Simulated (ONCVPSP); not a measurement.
## Pseudopotential generation for W

System: tungsten (W, Z = 74), core [Xe] 4f14, reference valence 5d4 6s1.5 6p0.5, valence charge 6.
Method: ONCV potential, PBE, scalar-relativistic, made with ONCVPSP 4.0.1.

Key numbers:

- outcome: generated, with a spurious state above the valence levels
- cutoffs needed: 14 Ha and 18 Ha (the cutoffs at which the residual kinetic energy of the hardest occupied pseudo-wave falls to 1 and 0.1 mHa per electron)
- ghost test: no bound ghost flagged; GHOST(+) flagged for s at 121.7 eV, p at 73.4 eV
- largest excitation error: +66 meV (all-electron minus pseudo) for 5d4 6s0 6p0, out of 4 test configurations
- clearest signs, in the scattering phases, of states that the all-electron atom lacks: p near 2.7 Ha
- range over which the phases arctan(r R′/R) at the test radius agree within 0.05 rad (a looser test near the poles than one of phase shifts): s: up to about 4.4 Ha; p: between about -1.6 and 0.9 Ha; d: over the whole range computed; f: not judged, local potential alone
- hardware: 1 CPU thread, shared host
- wall time: 5 s

Notes:

The scattering phases show a p state near 2.7 Ha, 2.8 Ha above the channel's reference energy, that the all-electron atom lacks; it spoils states at that energy.

Input:
```
# ATOM AND REFERENCE CONFIGURATION
# atsym  z   nc   nv     iexc    psfile
  W 74.00   12    3        4      upf
#
#   n    l    f
    1    0    2.00
    2    0    2.00
    2    1    6.00
    3    0    2.00
    3    1    6.00
    3    2   10.00
    4    0    2.00
    4    1    6.00
    4    2   10.00
    4    3   14.00
    5    0    2.00
    5    1    6.00
    5    2    4.00
    6    0    1.50
    6    1    0.50
#
# PSEUDOPOTENTIAL AND OPTIMIZATION
# lmax
    2
#
#   l,   rc,      ep,       ncon, nbas, qcut
    0    2.50    0.00    3    6    2.50
    1    3.60    0.00    5    8    2.70
    2    2.25    0.00    3    7    7.40
#
# LOCAL POTENTIAL
# lloc, lpopt,  rc(5),   dvloc0
    4    2    1.50   -1.00
#
# VANDERBILT-KLEINMAN-BYLANDER PROJECTORs
# l, nproj, debl
    0    3    3.30
    1    2    3.30
    2    2    1.60
#
# MODEL CORE CHARGE
# icmod, fcfact, rcfact
    0    0.00    0.00
#
# LOG DERIVATIVE ANALYSIS
# epsh1, epsh2, depsh
   -2.00    5.00    0.02
#
# OUTPUT GRID
# rlmax, drl
    6.00    0.01
#
# TEST CONFIGURATIONS
# ncnf
    4
# nvcnf
#   n    l    f
    3
    5    2    4.00
    6    0    2.00
    6    1    0.00
#
    3
    5    2    4.00
    6    0    1.00
    6    1    0.00
#
    3
    5    2    4.00
    6    0    0.00
    6    1    0.00
#
    3
    5    2    3.00
    6    0    2.00
    6    1    1.00
#
```

Run as:
```bash
oncvpsp.x < W.dat > W.out
```

Output (extracts):
```
ONCVPSP  (Optimized Norm-Conservinng Vanderbilt PSeudopotential)
scalar-relativistic version 4.0.1

#   n    l    f        energy (Ha)
    1    0    2.00    -2.5540472E+03
    2    0    2.00    -4.4084272E+02
    2    1    6.00    -3.8549891E+02
    3    0    2.00    -1.0155258E+02
    3    1    6.00    -8.5166109E+01
    3    2   10.00    -6.6332679E+01
    4    0    2.00    -2.0974451E+01
    4    1    6.00    -1.5600499E+01
    4    2   10.00    -8.7925003E+00
    4    3   14.00    -1.2506690E+00
    5    0    2.00    -2.9363687E+00
    5    1    6.00    -1.6182436E+00
    5    2    4.00    -1.9177336E-01
    6    0    1.50    -2.3020447E-01
    6    1    0.50    -6.4899218E-02

Reference configufation results
  iterations    32
  all-electron total energy (Ha)   -1.61424321D+04

Begin loop to  construct optimized pseudo wave functions
and semi-local pseudopoentials for all angular momenta

   Wellstate for l =  0  n =  9
     eigenvalue =   3.0698
     asymptotic potential =   3.5698
     half-point radius =  4.7643

   Wellstate for l =  0  n = 10
     eigenvalue =   6.3698
     asymptotic potential =   6.8698
     half-point radius =  4.1644

Calculating optimized projector #   1

 for l=   0

    Fraction of norm inside rc  0.308388
    Optimizing pswf for qcut=   2.50 a_B^-1,  ecut=   3.13 Ha
    Residual kinetic energy error=  1.18D-03 Ha

    Energy error per electron        Cutoff
         Ha          eV             Ha
         0.01000     0.27211        2.06
         0.00100     0.02721        3.41
         0.00010     0.00272       11.59
         0.00001     0.00027       19.09

Calculating optimized projector #   2

 for l=   0

    Fraction of norm inside rc  0.115249
    Optimizing pswf for qcut=   2.50 a_B^-1,  ecut=   3.13 Ha
    Residual kinetic energy error=  3.45D-01 Ha

    Energy error per electron        Cutoff
         Ha          eV             Ha
         0.01000     0.27211       14.56
         0.00100     0.02721       20.24
         0.00010     0.00272       30.55
         0.00001     0.00027       56.85

Calculating optimized projector #   3

 for l=   0

    Fraction of norm inside rc  0.119771
    Optimizing pswf for qcut=   2.50 a_B^-1,  ecut=   3.13 Ha
    Residual kinetic energy error=  9.92D-01 Ha

    Energy error per electron        Cutoff
         Ha          eV             Ha
         0.01000     0.27211       17.75
         0.00100     0.02721       31.02
         0.00010     0.00272       64.77

   Wellstate for l =  1  n = 10
     eigenvalue =   3.2351
     asymptotic potential =   3.7351
     half-point radius =  6.0993

Calculating optimized projector #   1

 for l=   1

    Fraction of norm inside rc  0.314821
    Optimizing pswf for qcut=   2.70 a_B^-1,  ecut=   3.64 Ha
    Residual kinetic energy error=  5.44D-05 Ha

    Energy error per electron        Cutoff
         Ha          eV             Ha
         0.01000     0.27211        0.55
         0.00100     0.02721        2.25
         0.00010     0.00272        3.52
         0.00001     0.00027        7.79

Calculating optimized projector #   2

 for l=   1

    Fraction of norm inside rc  0.173156
    Optimizing pswf for qcut=   2.70 a_B^-1,  ecut=   3.64 Ha
    Residual kinetic energy error=  1.52D-01 Ha

    Energy error per electron        Cutoff
         Ha          eV             Ha
         0.01000     0.27211        9.31
         0.00100     0.02721       16.57
         0.00010     0.00272       18.84
         0.00001     0.00027       20.48

   Wellstate for l =  2  n =  7
     eigenvalue =   1.4082
     asymptotic potential =   1.9082
     half-point radius =  4.8251

Calculating optimized projector #   1

 for l=   2

    Fraction of norm inside rc  0.670334
    Optimizing pswf for qcut=   7.39 a_B^-1,  ecut=  27.34 Ha
    Residual kinetic energy error=  2.10D-09 Ha

    Energy error per electron        Cutoff
         Ha          eV             Ha
         0.01000     0.27211       10.80
         0.00100     0.02721       14.50
         0.00010     0.00272       17.74
         0.00001     0.00027       20.43

Calculating optimized projector #   2

 for l=   2

    Fraction of norm inside rc  0.123056
    Optimizing pswf for qcut=   7.39 a_B^-1,  ecut=  27.34 Ha
    Residual kinetic energy error=  4.28D-09 Ha

    Energy error per electron        Cutoff
         Ha          eV             Ha
         0.01000     0.27211       10.93
         0.00100     0.02721       14.77
         0.00010     0.00272       18.13
         0.00001     0.00027       20.96

Construct Vanderbilt / Kleinmman-Bylander projectors

B matrix Hermiticity error, ll=   0
   1   2    1.5813E-04
   1   3   -2.0350E-04
   2   3    2.1726E-04

  Orthonormal projector coefficients  1.0221E+01  4.6372E+00  8.8654E-01

B matrix Hermiticity error, ll=   1
   1   2   -5.4808E-05

  Orthonormal projector coefficients  4.8981E+00  6.4260E-01

B matrix Hermiticity error, ll=   2
   1   2   -1.2851E-04

  Orthonormal projector coefficients  7.2303E-01  2.8128E-01

Pseudoatom total energy   -7.216803

Diagnostic tests using Vanderbilt-Kleinman-Bylander pseudopotentials
  1 or more projectors used as specified by nproj input data

   l    rcore       rmatch      e in        delta e   norm test  slope test

   0   2.5107817   2.5870144  -0.2302045   0.0000094   1.0000378   0.9990538
   0   2.5107817   2.5870144   3.0697955   0.0003122   1.0001514   1.0001514
   0   2.5107817   2.5870144   6.3697955   0.0001890   1.0005618   1.0005618

   1   3.6164775   3.7262816  -0.0648992  -0.0000000   1.0000031   1.0000323
   1   3.6164775   3.7262816   3.2351008   0.0000114   0.9999828   0.9999828

   2   2.2544743   2.3229251  -0.1917734   0.0000001   1.0000559   1.0000636
   2   2.2544743   2.3229251   1.4082266   0.0000280   1.0002010   1.0002010

 Testing for bound ghosts
   n   l    E NL Schr. Eq   E Basis Diag.   E Cutoff

   1   0       -0.230195       -0.227566     29.56

   2   1       -0.064899       -0.062468     23.01

   3   2       -0.191773       -0.190641     50.79

 Testing for highly-localized positive-energy ghosts
       l    <radius>/rc     E Basis Diag.   E Cutoff

       0        0.244202        4.473575     29.56  WARNING - GHOST(+)

       1        0.433683        2.696343     23.01  WARNING - GHOST(+)

Test configuration 0

   n   l     f        eae           eps        diff
   1   0  2.0000-2554.04720045
   2   0  2.0000 -440.84272224
   2   1  6.0000 -385.49890751
   3   0  2.0000 -101.55257942
   3   1  6.0000  -85.16610940
   3   2 10.0000  -66.33267915
   4   0  2.0000  -20.97445113
   4   1  6.0000  -15.60049863
   4   2 10.0000   -8.79250029
   4   3 14.0000   -1.25066895
   5   0  2.0000   -2.93636866
   5   1  6.0000   -1.61824360
   5   2  4.0000   -0.19177336   -0.19177325    1.13D-07
   6   0  1.5000   -0.23020447   -0.23019505    9.43D-06
   6   1  0.5000   -0.06489922   -0.06489925   -3.21D-08

    Total energies and differences
      AE_ref= -1.61424321D+04  AE_tst= -1.61424321D+04  dif=  0.00D+00
      PS_ref= -7.21680345D+00  PS_tst= -7.21680345D+00  dif=  9.77D-15
      PSP excitation error= -9.77D-15

Test configuration 1

   n   l     f        eae           eps        diff
   1   0  2.0000-2554.01648257
   2   0  2.0000 -440.81249975
   2   1  6.0000 -385.46869021
   3   0  2.0000 -101.52222840
   3   1  6.0000  -85.13576036
   3   2 10.0000  -66.30236720
   4   0  2.0000  -20.94403960
   4   1  6.0000  -15.57010256
   4   2 10.0000   -8.76214472
   4   3 14.0000   -1.22032709
   5   0  2.0000   -2.90589091
   5   1  6.0000   -1.58764932
   5   2  4.0000   -0.16464925   -0.16445969    1.90D-04
   6   0  2.0000   -0.20995059   -0.21003529   -8.47D-05

    Total energies and differences
      AE_ref= -1.61424321D+04  AE_tst= -1.61425134D+04  dif= -8.12D-02
      PS_ref= -7.21680345D+00  PS_tst= -7.29805864D+00  dif= -8.13D-02
      PSP excitation error=  3.41D-05

Test configuration 2

   n   l     f        eae           eps        diff
   1   0  2.0000-2554.29339267
   2   0  2.0000 -441.08744223
   2   1  6.0000 -385.74369191
   3   0  2.0000 -101.79738334
   3   1  6.0000  -85.41091876
   3   2 10.0000  -66.57739252
   4   0  2.0000  -21.21929772
   4   1  6.0000  -15.84531711
   4   2 10.0000   -9.03722917
   4   3 14.0000   -1.49534176
   5   0  2.0000   -3.18114191
   5   1  6.0000   -1.86379527
   5   2  4.0000   -0.43098130   -0.43014124    8.40D-04
   6   0  1.0000   -0.44766545   -0.44698666    6.79D-04

    Total energies and differences
      AE_ref= -1.61424321D+04  AE_tst= -1.61421869D+04  dif=  2.45D-01
      PS_ref= -7.21680345D+00  PS_tst= -6.97162166D+00  dif=  2.45D-01
      PSP excitation error=  5.91D-05

Test configuration 3

   n   l     f        eae           eps        diff
   1   0  2.0000-2554.61257383
   2   0  2.0000 -441.40399517
   2   1  6.0000 -386.06033646
   3   0  2.0000 -102.11383988
   3   1  6.0000  -85.72738216
   3   2 10.0000  -66.89373317
   4   0  2.0000  -21.53583630
   4   1  6.0000  -16.16181158
   4   2 10.0000   -9.35356450
   4   3 14.0000   -1.81143461
   5   0  2.0000   -3.49679521
   5   1  6.0000   -2.17922323
   5   2  4.0000   -0.73062511   -0.72693474    3.69D-03

    Total energies and differences
      AE_ref= -1.61424321D+04  AE_tst= -1.61416107D+04  dif=  8.21D-01
      PS_ref= -7.21680345D+00  PS_tst= -6.39777658D+00  dif=  8.19D-01
      PSP excitation error=  2.44D-03

Test configuration 4

   n   l     f        eae           eps        diff
   1   0  2.0000-2554.16206692
   2   0  2.0000 -440.96142457
   2   1  6.0000 -385.61749166
   3   0  2.0000 -101.66990286
   3   1  6.0000  -85.28342812
   3   2 10.0000  -66.45040927
   4   0  2.0000  -21.09160970
   4   1  6.0000  -15.71779604
   4   2 10.0000   -8.91010159
   4   3 14.0000   -1.36796813
   5   0  2.0000   -3.05114285
   5   1  6.0000   -1.72616521
   5   2  3.0000   -0.26936870   -0.27154209   -2.17D-03
   6   0  2.0000   -0.27238785   -0.27266409   -2.76D-04
   6   1  1.0000   -0.08749148   -0.08684199    6.49D-04

    Total energies and differences
      AE_ref= -1.61424321D+04  AE_tst= -1.61423657D+04  dif=  6.64D-02
      PS_ref= -7.21680345D+00  PS_tst= -7.14934632D+00  dif=  6.75D-02
      PSP excitation error= -1.02D-03
```

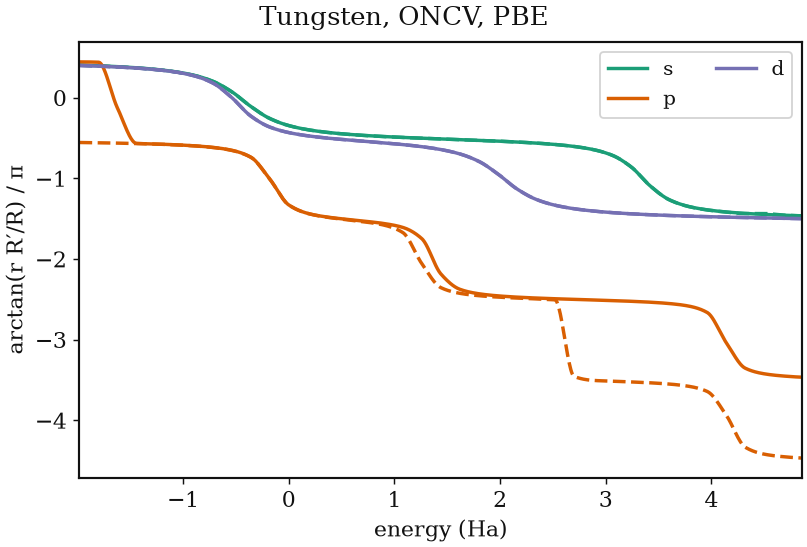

Figure 1. Unwrapped phase arctan(r R′/R) in units of π against energy, all-electron (solid) and pseudo (dashed); the pseudo phase is matched to the all-electron one at the reference energy. Here R(r) is the radial function. A near-vertical step is a level narrower than the spacing of the points behind the curves. Not drawn: f: not judged.

- Ghost states: Going away from the reference energies, the phases part by more than π/2 in: p at about 2.6 Ha (above its reference energy, pseudo phase lower, at the flagged ghost); p at about -1.6 Ha (below its reference energy, pseudo phase lower, at the 5p core level, which only the all-electron atom has). Such a step is either a state that only one of the two atoms has or an ordinary level shifted in energy. The separate test gives: no bound ghost flagged; GHOST(+) flagged for s at 121.7 eV, p at 73.4 eV.
- Range over which the phases agree within 0.05 rad: s: up to about 4.4 Ha; p: between about -1.6 and 0.9 Ha; d: over the whole range drawn.

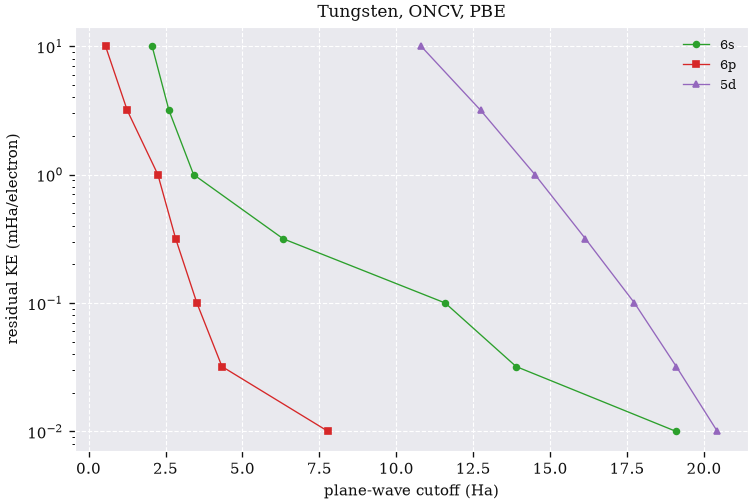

Figure 2. Residual kinetic energy of the pseudo-waves (the first of each channel, and further valence shells) beyond the plane-wave cutoff, as the generator prints it.

- Cutoffs for the occupied states: 14 Ha for 1 mHa and 18 Ha for 0.1 mHa per electron. The first is set by 5d.
- Cutoffs for 1 mHa per electron: 5d: 15 Ha; 6s: 3.4 Ha; 6p: 2.3 Ha.
- Hardest wave at 1 mHa per electron: 5d, with rc = 2.25 bohr and qcut = 7.4 1/bohr. The optimisation minimises, but can't always remove, the kinetic energy above qcut²/2 = 27.4 Ha, and a larger rc would as a rule soften the wave at some cost in transferability.

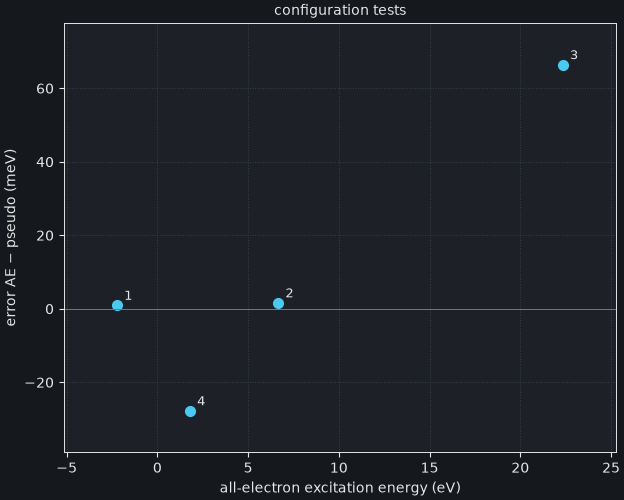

Figure 3. Errors, all-electron minus pseudo, of the energies of valence configurations relative to the unpolarised reference 5d4 6s1.5 6p0.5. Points: 1 = 5d4 6s2 6p0; 2 = 5d4 6s1 6p0; 3 = 5d4 6s0 6p0; 4 = 5d3 6s2 6p1.

- Worst configuration: 5d4 6s0 6p0 (charge +2): the error is +66 meV on an all-electron energy of +22.35 eV relative to the reference, or 0.3 %.
- Errors in meV: 5d4 6s2 6p0: +0.9; 5d4 6s1 6p0: +1.6; 5d4 6s0 6p0: +66; 5d3 6s2 6p1: -28.
- Configurations within 10 meV and within 50 meV: 2 and 3 of 4.

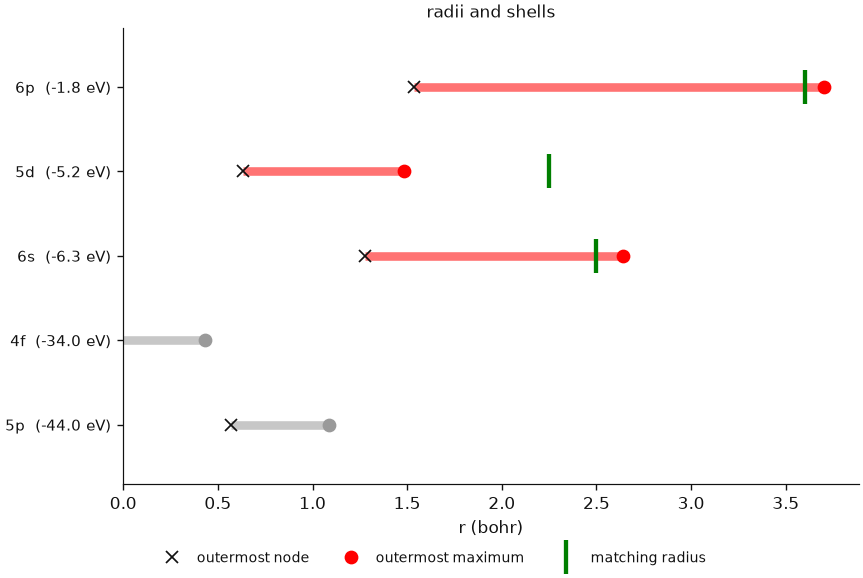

Figure 4. Outer shells of the all-electron reference atom: each bar runs from the outermost node (or the nucleus) to the outermost maximum of u(r); the tick is the radius chosen for the pseudo-wave. Shells without a tick have no pseudo-wave of their own. Levels, nodes and maxima are from ld1.x, scalar-relativistic.

- Radii against the shells: 6s: 2.50 bohr, between node and maximum; 5d: 2.25 bohr, outside the maximum; 6p: 3.60 bohr, between node and maximum.

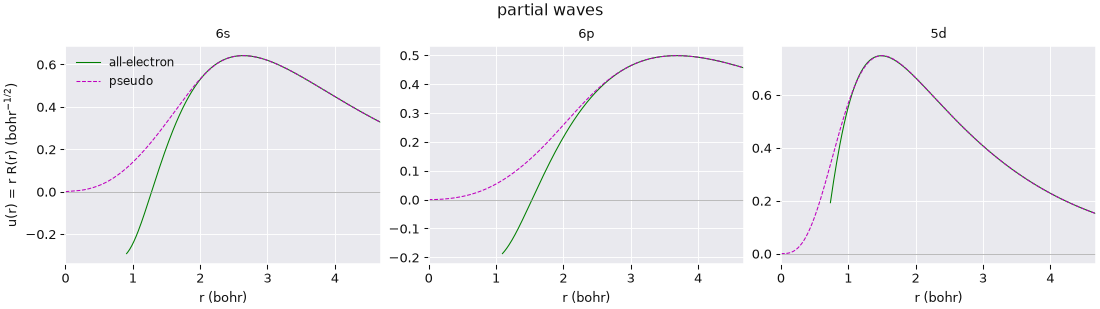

Figure 5. All-electron valence functions (solid) with their pseudo partners (dashed). The innermost oscillations of some all-electron curves aren't drawn. Reference configuration 5d4 6s1.5 6p0.5.

- Matching radii: 6s at 2.50 bohr; 6p at 3.60 bohr; 5d at 2.25 bohr. The curves merge smoothly, so the plot gives these only roughly.
- Nodes of the pseudo-waves: 6s has no node; 6p has no node; 5d has no node.
